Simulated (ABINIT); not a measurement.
## PbSe (Clausthalite): G0W0 in ABINIT against the screening cutoff in the self-energy

Aim: move the screening cutoff in the self-energy of a G0W0 run on PbSe (Clausthalite) over a wide range.

Method: PBE and many-body steps on it, plane waves, in ABINIT 10.8.3.

## (1) Starting point

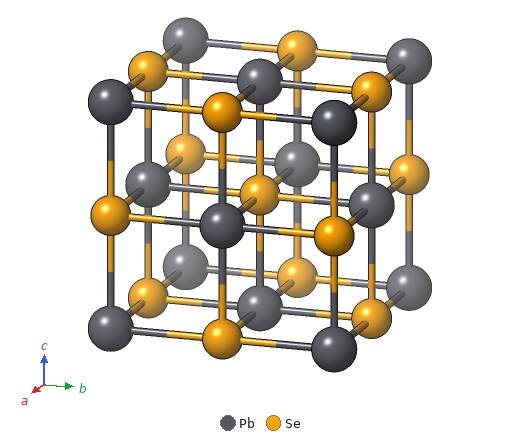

Start, viewed slightly off an axis; lead dark grey, selenium orange. This picture shows the conventional cell, with its axes. Some periodic images of atoms are drawn too.

The cell and positions come from the Crystallography Open Database and are kept as given unless a step says otherwise. Spin-orbit coupling is left out unless a step names it.

## (2) Screening, 4×4×4 mesh, 529 bands, screening to 326.5 eV

This step: ABINIT 10.8.3; RPA screening on PBE, plane waves, norm-conserving pseudopotentials.

The RPA dielectric matrix is built and inverted for each q.

File run.abi:

```
acell 3*1.0 Angstrom
rprim 
  -0.000000000000 3.060650000000 3.060650000000
  3.060650000000 0.000000000000 3.060650000000
  3.060650000000 3.060650000000 -0.000000000000
ntypat 2
znucl 82 34
natom 2
typat 1 2
xred 
  0.000000000000 0.000000000000 0.000000000000
  0.500000000000 0.500000000000 0.500000000000
pp_dirpath "pseudos"
pseudos "Pb.upf, Se.upf"
ecut 39
ngkpt 4 4 4
nshiftk 1
shiftk 0 0 0
kptopt 1
chksymbreak 0
istwfk *1
occopt 1
irdwfk 1
optdriver 3
nband 529
ecuteps 12
inclvkb 2
awtr 1
symchi 1
indata_prefix "in"
outdata_prefix "out"
tmpdata_prefix "tmp"
```

Run with:

```sh
$ OMP_NUM_THREADS=1 mpirun -n 8 abinit run.abi > log
```

Log:

```text
.Version 10.8.3 of ABINIT. v10.8.2 released Aug 2026.

 Symmetries : space group Fm -3 m (#225); Bravais cF (face-center cubic)
[... echo of the input left out ...]
== DATASET  1 ==================================================================
-   mpi_nproc: 8, omp_nthreads: 1 (-1 if OMP is not activated)

--- !DatasetInfo
iteration_state: {dtset: 1, }
dimensions: {natom: 2, nkpt: 8, mband: 529, nsppol: 1, nspinor: 1, nspden: 1, mpw: 4573, }
cutoff_energies: {ecut:  39.0, pawecutdg:  -1.0, }
electrons: {nelect:   3.00000000E+01, charge:   0.00000000E+00, occopt:   1.00000000E+00, tsmear:   1.00000000E-02, }

 SCREENING: Calculation of the susceptibility and dielectric matrices

 Based on a program developped by R.W. Godby, V. Olevano, G. Onida, and L. Reining.
 Incorporated in ABINIT by V. Olevano, G.-M. Rignanese, and M. Torrent.
.Using double precision arithmetic ; gwpc =  8

[... cell and pseudopotentials left out ...]
--------------------------------------------------------------------------------

 ==== K-mesh for the wavefunctions ====
 Number of points in the irreducible wedge :     8
[... list of points left out ...]
 Together with 48 symmetry operations and time-reversal symmetry
 yields    64 points in the full Brillouin Zone.

 ==== Q-mesh for the screening function ====
 Number of points in the irreducible wedge :     8
[... list of points left out ...]
 Together with 48 symmetry operations and time-reversal symmetry
 yields    64 points in the full Brillouin Zone.

 setmesh: FFT mesh size selected  =    36x   36x   36
          total number of points  =        46656

 vcoul_init : cutoff-mode = AUXILIARY_FUNCTION
 q-points for optical limit:   1
     1)      0.000010    0.000020    0.000030

- screening: taking advantage of time-reversal symmetry
- Maximum band index for partially occupied states nbvw = 15
- Remaining bands to be divided among processors   nbcw = 514
- Number of bands treated by each node ~64

 Number of electrons calculated from density =   30.0000; Expected =   30.0000
 average of density, n =  0.077527
 r_s =    1.4549
 omega_plasma =   26.8585 [eV]

 calculating chi0 at frequencies [eV] :
  1    0.000000E+00    0.000000E+00
  2    0.000000E+00    2.685854E+01

--------------------------------------------------------------------------------
  q-point number  1        q = ( 0.000000, 0.000000, 0.000000) [r.l.u.]
--------------------------------------------------------------------------------
[... chi0 elements left out ...]
 For q-point:  0.000010 0.000020 0.000030
  dielectric constant = 106.5470
  dielectric constant without local fields = 116.5310

  Average fulfillment of the sum rule on Im[epsilon] for q-point    1 :    155.57  [%]
[... wings left out ...]
  q-point number  2        q = ( 0.250000, 0.000000, 0.000000) [r.l.u.]
--------------------------------------------------------------------------------
[... chi0 elements left out ...]
  Average fulfillment of the sum rule on Im[epsilon] for q-point    2 :    182.60  [%]

 [... 6 further q-points ...]
```

The job ended after 12 min (8 MPI ranks of Intel Xeon Platinum 8259CL at 2.50GHz (Skylake/Cascade Lake), shared host; peak memory 5.3 GiB; 1.6 h of CPU time).

Numbers from this step:

| Item | Value |
| --- | --- |
| ε∞ with local fields, on this mesh, along the program's q direction | 106.5 |
| the same without local fields | 116.5 |
| plasma frequency | 26.86 eV |
| plane waves in the screening matrix | 749 |

Local fields lower ε∞ by 9 %. The value itself is an artefact of the mesh, where one narrow direct gap carries too much weight.

## (3) 1.2 Ha

This step: G0W0 on PBE, plane waves, norm-conserving pseudopotentials.

run.abi: that of step 2 with these lines changed.

```diff
@@ -23,8 +23,17 @@
 irdwfk 1
-optdriver 3
+optdriver 4
 nband 529
-ecuteps 12
-inclvkb 2
-awtr 1
-symchi 1
+gwcalctyp 0
+ecutsigx 39
+symsigma 1
+nkptgw 2
+kptgw 
+  0.5000000000 0.0000000000 0.0000000000
+  0.0000000000 0.0000000000 0.0000000000
+bdgw 
+  13 18
+  13 18
+ecuteps 1.2
+irdscr 1
+ppmodel 1
 indata_prefix "in"
```

Log:

```text
.Version 10.8.3 of ABINIT. v10.8.2 released Aug 2026.

 Symmetries : space group Fm -3 m (#225); Bravais cF (face-center cubic)
[... echo of the input left out ...]
== DATASET  1 ==================================================================
-   mpi_nproc: 8, omp_nthreads: 1 (-1 if OMP is not activated)

--- !DatasetInfo
iteration_state: {dtset: 1, }
dimensions: {natom: 2, nkpt: 8, mband: 529, nsppol: 1, nspinor: 1, nspden: 1, mpw: 4573, }
cutoff_energies: {ecut:  39.0, pawecutdg:  -1.0, }
electrons: {nelect:   3.00000000E+01, charge:   0.00000000E+00, occopt:   1.00000000E+00, tsmear:   1.00000000E-02, }

 SIGMA: Calculation of the GW corrections

 Based on a program developped by R.W. Godby, V. Olevano, G. Onida, and L. Reining.
 Incorporated in ABINIT by V. Olevano, G.-M. Rignanese, and M. Torrent.
.Using double precision arithmetic ; gwpc =  8

[... cell and pseudopotentials left out ...]
--------------------------------------------------------------------------------

 ==== K-mesh for the wavefunctions ====
 Number of points in the irreducible wedge :     8
[... list of points left out ...]
 Together with 48 symmetry operations and time-reversal symmetry
 yields    64 points in the full Brillouin Zone.

 ==== Q-mesh for screening function ====
 Number of points in the irreducible wedge :     8
[... list of points left out ...]
 Together with 48 symmetry operations and time-reversal symmetry
 yields    64 points in the full Brillouin Zone.

 vcoul_init : cutoff-mode = AUXILIARY_FUNCTION
 q-points for optical limit:   1
     1)      0.000010    0.000020    0.000030
 setmesh: FFT mesh size selected  =    45x   45x   45
          total number of points  =        91125

 Number of electrons calculated from density =   30.0000; Expected =   30.0000
 average of density, n =  0.077527
 r_s =    1.4549
 omega_plasma =   26.8585 [eV]

 === KS Band Gaps ===
  >>>> For spin  1
   Minimum direct gap =   0.2973 [eV], located at k-point      :   0.5000  0.0000  0.0000
   Fundamental gap    =   0.2973 [eV], Top of valence bands at :   0.5000  0.0000  0.0000
                                       Bottom of conduction at :   0.5000  0.0000  0.0000
 SIGMA fundamental parameters:
 PLASMON POLE MODEL  1
 number of plane-waves for SigmaX                 4573
 number of plane-waves for SigmaC and W             27
 number of plane-waves for wavefunctions          4573
 number of bands                                   529
 number of independent spin polarizations            1
 number of spinorial components                      1
 number of k-points in IBZ                           8
 number of q-points in IBZ                           8
 number of symmetry operations                      48
 number of k-points in BZ                           64
 number of q-points in BZ                           64
 number of frequencies for dSigma/dE                 9
 frequency step for dSigma/dE [eV]                0.25
 number of omega for Sigma on real axis              0
 max omega for Sigma on real axis  [eV]           0.00
 zcut for avoiding poles [eV]                     0.10

 EPSILON^-1 parameters (SCR file):
 dimension of the eps^-1 matrix on file            749
 dimension of the eps^-1 matrix used                27
 number of plane-waves for wavefunctions          4573
 number of bands                                   529
 number of q-points in IBZ                           8
 number of frequencies                               2
 number of real frequencies                          1
 number of imag frequencies                          1

 matrix elements of self-energy operator (all in [eV])

 Perturbative Calculation

--- !SelfEnergy_ee
iteration_state: {dtset: 1, }
kpoint     : [   0.500,    0.000,    0.000, ]
spin       : 1
KS_gap     :    0.297
QP_gap     :    0.435
Delta_QP_KS:    0.138
data: !SigmaeeData |
     Band     E0 <VxcDFT>   SigX SigC(E0)      Z dSigC/dE  Sig(E)    E-E0       E
       13   2.816 -13.265 -16.559   2.421   0.794  -0.260 -13.958  -0.693   2.123
       14   2.816 -13.265 -16.559   2.421   0.794  -0.260 -13.958  -0.693   2.123
       15   4.283 -13.743 -15.791   1.378   0.805  -0.242 -14.283  -0.540   3.743
       16   4.580  -9.980  -7.398  -3.076   0.813  -0.230 -10.382  -0.401   4.179
       17   5.984 -10.238  -7.475  -3.060   0.811  -0.232 -10.479  -0.241   5.744
       18   5.984 -10.238  -7.475  -3.060   0.811  -0.232 -10.479  -0.241   5.744

--- !SelfEnergy_ee
iteration_state: {dtset: 1, }
kpoint     : [   0.000,    0.000,    0.000, ]
spin       : 1
KS_gap     :    6.584
QP_gap     :    7.055
Delta_QP_KS:    0.471
data: !SigmaeeData |
     Band     E0 <VxcDFT>   SigX SigC(E0)      Z dSigC/dE  Sig(E)    E-E0       E
[...]
16   8.998 -11.271  -7.663  -4.007   0.794  -0.259 -11.588  -0.317   8.682
       17   8.998 -11.271  -7.663  -4.007   0.794  -0.259 -11.588  -0.317   8.682
       18   8.998 -11.271  -7.663  -4.007   0.794  -0.259 -11.588  -0.317   8.682

== END DATASET(S) ==============================================================
================================================================================

 -outvars: echo values of variables after computation  --------
           etotal      0.0000000000E+00
            nband         529
             nkpt           8
          spgroup         225
 [... the other variables as echoed above ...]

 Calculation completed.
```

The job ended after 9.3 s (8 MPI ranks; peak memory 2.4 GiB).

This step gave:

* G0W0 gap on the points computed: 0.4360 eV
* starting gap on the mesh: 0.2973 eV
* k of the valence top: 0.5, 0, 0
* k of the conduction bottom: 0.5, 0, 0
* Z at the valence top: 0.805
* Z at the conduction bottom: 0.813
* least direct G0W0 gap on the computed points: 0.4360 eV

## (4) 2.4 Ha

run.abi: that of step 3 with these lines changed.

```diff
@@ -35,3 +35,3 @@
   13 18
-ecuteps 1.2
+ecuteps 2.4
 irdscr 1
```

Log:

```text
.Version 10.8.3 of ABINIT. v10.8.2 released Aug 2026.

 Symmetries : space group Fm -3 m (#225); Bravais cF (face-center cubic)
[... echo of the input left out ...]
== DATASET  1 ==================================================================
-   mpi_nproc: 8, omp_nthreads: 1 (-1 if OMP is not activated)

--- !DatasetInfo
iteration_state: {dtset: 1, }
dimensions: {natom: 2, nkpt: 8, mband: 529, nsppol: 1, nspinor: 1, nspden: 1, mpw: 4573, }
cutoff_energies: {ecut:  39.0, pawecutdg:  -1.0, }
electrons: {nelect:   3.00000000E+01, charge:   0.00000000E+00, occopt:   1.00000000E+00, tsmear:   1.00000000E-02, }

 SIGMA: Calculation of the GW corrections

 Based on a program developped by R.W. Godby, V. Olevano, G. Onida, and L. Reining.
 Incorporated in ABINIT by V. Olevano, G.-M. Rignanese, and M. Torrent.
.Using double precision arithmetic ; gwpc =  8

[... cell and pseudopotentials left out ...]
--------------------------------------------------------------------------------

 ==== K-mesh for the wavefunctions ====
 Number of points in the irreducible wedge :     8
[... list of points left out ...]
 Together with 48 symmetry operations and time-reversal symmetry
 yields    64 points in the full Brillouin Zone.

 ==== Q-mesh for screening function ====
 Number of points in the irreducible wedge :     8
[... list of points left out ...]
 Together with 48 symmetry operations and time-reversal symmetry
 yields    64 points in the full Brillouin Zone.

 vcoul_init : cutoff-mode = AUXILIARY_FUNCTION
 q-points for optical limit:   1
     1)      0.000010    0.000020    0.000030
 setmesh: FFT mesh size selected  =    45x   45x   45
          total number of points  =        91125

 Number of electrons calculated from density =   30.0000; Expected =   30.0000
[...]
number of omega for Sigma on real axis              0
 max omega for Sigma on real axis  [eV]           0.00
 zcut for avoiding poles [eV]                     0.10

 EPSILON^-1 parameters (SCR file):
 dimension of the eps^-1 matrix on file            749
 dimension of the eps^-1 matrix used                65
 number of plane-waves for wavefunctions          4573
 number of bands                                   529
 number of q-points in IBZ                           8
 number of frequencies                               2
 number of real frequencies                          1
 number of imag frequencies                          1

 matrix elements of self-energy operator (all in [eV])

 Perturbative Calculation

--- !SelfEnergy_ee
iteration_state: {dtset: 1, }
kpoint     : [   0.500,    0.000,    0.000, ]
spin       : 1
KS_gap     :    0.297
QP_gap     :    0.614
Delta_QP_KS:    0.317
data: !SigmaeeData |
     Band     E0 <VxcDFT>   SigX SigC(E0)      Z dSigC/dE  Sig(E)    E-E0       E
       13   2.816 -13.265 -16.559   2.196   0.785  -0.273 -14.127  -0.862   1.953
       14   2.816 -13.265 -16.559   2.196   0.785  -0.273 -14.127  -0.862   1.953
       15   4.283 -13.743 -15.791   1.077   0.796  -0.256 -14.516  -0.773   3.510
[...]
--- !SelfEnergy_ee
iteration_state: {dtset: 1, }
kpoint     : [   0.000,    0.000,    0.000, ]
spin       : 1
KS_gap     :    6.584
QP_gap     :    7.124
Delta_QP_KS:    0.540
data: !SigmaeeData |
     Band     E0 <VxcDFT>   SigX SigC(E0)      Z dSigC/dE  Sig(E)    E-E0       E
[...]
17   8.998 -11.271  -7.663  -4.147   0.788  -0.270 -11.695  -0.424   8.574
       18   8.998 -11.271  -7.663  -4.147   0.788  -0.270 -11.695  -0.424   8.574

== END DATASET(S) ==============================================================
================================================================================

 -outvars: echo values of variables after computation  --------
           etotal      0.0000000000E+00
            nband         529
             nkpt           8
          spgroup         225
 [... the other variables as echoed above ...]

 Calculation completed.
```

The job ended after 13 s (8 MPI ranks; peak memory 2.9 GiB).

This step gave:

```
G0W0 gap on the points computed              : 0.6140 eV
starting gap on the mesh                     : 0.2973 eV
k of the valence top                         : 0.5, 0, 0
k of the conduction bottom                   : 0.5, 0, 0
Z at the valence top                         : 0.796
Z at the conduction bottom                   : 0.808
least direct G0W0 gap on the computed points : 0.6140 eV
```

## (5) 4.2 Ha

The self-energy is evaluated for the states that the input lists, and the levels follow from it, in one-shot runs by the linearised quasiparticle equation.

run.abi: that of step 4 with these lines changed.

```diff
@@ -35,3 +35,3 @@
   13 18
-ecuteps 2.4
+ecuteps 4.2
 irdscr 1
```

Log:

```text
.Version 10.8.3 of ABINIT. v10.8.2 released Aug 2026.

 Symmetries : space group Fm -3 m (#225); Bravais cF (face-center cubic)
[... echo of the input left out ...]
== DATASET  1 ==================================================================
-   mpi_nproc: 8, omp_nthreads: 1 (-1 if OMP is not activated)

--- !DatasetInfo
iteration_state: {dtset: 1, }
dimensions: {natom: 2, nkpt: 8, mband: 529, nsppol: 1, nspinor: 1, nspden: 1, mpw: 4573, }
cutoff_energies: {ecut:  39.0, pawecutdg:  -1.0, }
[...]
Band     E0 <VxcDFT>   SigX SigC(E0)      Z dSigC/dE  Sig(E)    E-E0       E
[...]
17   8.998 -11.271  -7.663  -4.328   0.785  -0.274 -11.836  -0.565   8.433
       18   8.998 -11.271  -7.663  -4.328   0.785  -0.274 -11.836  -0.565   8.433

== END DATASET(S) ==============================================================
================================================================================

 -outvars: echo values of variables after computation  --------
           etotal      0.0000000000E+00
            nband         529
             nkpt           8
          spgroup         225
 [... the other variables as echoed above ...]

 Calculation completed.
```

Run time: 24 s. Hardware: 8 MPI ranks; peak memory 3.4 GiB; 3.1 min of CPU time.

Numbers from this step:

```
G0W0 gap on the points computed              : 0.7190 eV
starting gap on the mesh                     : 0.2973 eV
k of the valence top                         : 0.5, 0, 0
k of the conduction bottom                   : 0.5, 0, 0
least direct G0W0 gap on the computed points : 0.7190 eV
```

The gap on the mesh goes from 0.30 eV to 0.72 eV, a correction of +0.42 eV.

## (6) 6 Ha

run.abi: that of step 5 with these lines changed.

```diff
@@ -35,3 +35,3 @@
   13 18
-ecuteps 4.2
+ecuteps 6
 irdscr 1
```

Log:

```text
.Version 10.8.3 of ABINIT. v10.8.2 released Aug 2026.

 Symmetries : space group Fm -3 m (#225); Bravais cF (face-center cubic)
[... echo of the input left out ...]
== DATASET  1 ==================================================================
-   mpi_nproc: 8, omp_nthreads: 1 (-1 if OMP is not activated)

--- !DatasetInfo
iteration_state: {dtset: 1, }
dimensions: {natom: 2, nkpt: 8, mband: 529, nsppol: 1, nspinor: 1, nspden: 1, mpw: 4573, }
cutoff_energies: {ecut:  39.0, pawecutdg:  -1.0, }
[...]
Band     E0 <VxcDFT>   SigX SigC(E0)      Z dSigC/dE  Sig(E)    E-E0       E
[...]
17   8.998 -11.271  -7.663  -4.384   0.785  -0.275 -11.880  -0.609   8.389
       18   8.998 -11.271  -7.663  -4.384   0.785  -0.275 -11.880  -0.609   8.389

== END DATASET(S) ==============================================================
================================================================================

 -outvars: echo values of variables after computation  --------
           etotal      0.0000000000E+00
            nband         529
             nkpt           8
          spgroup         225
 [... the other variables as echoed above ...]

 Calculation completed.
```

The job ended after 46 s (8 MPI ranks; peak memory 3.6 GiB; 6 min of CPU time).

This step gave:

```yaml
g0w0_gap_on_the_points_computed: 0.7600 eV
starting_gap_on_the_mesh: 0.2973 eV
k_of_the_valence_top: 0.5, 0, 0
k_of_the_conduction_bottom: 0.5, 0, 0
least_direct_g0w0_gap_on_the_computed_points: 0.7600 eV
```

Against the run before, the gap moves by +0.041 eV.

(Continued in part 2 of 2.)

[Paths, hosts, dates, memory and timing lines, banners, echoed tables and standing remarks are left out of the program output.]

[Logs are printed without paths, hosts, clocks, repeated set-up lines and the standing remarks that a program may print on its own settings, such as how far it seeks lower states.]

[Runs of the session that timed out or met a known fault of the program may be left out.]

[Hosts, paths, dates, database ids (printed as entryN), source tags and the programs' standing remarks are cut or masked in the printed files.]

[G0W0 gaps are taken among the corrected bands and points alone; a level outside them can change the order at an edge.]

[Where the unnamed code stands beside ABINIT at settings called matched, ABINIT's density can come from a denser mesh and the files from another edition; pairs whose starting gaps differed by over 0.03 eV were left out, so agreement reads better than it is.]
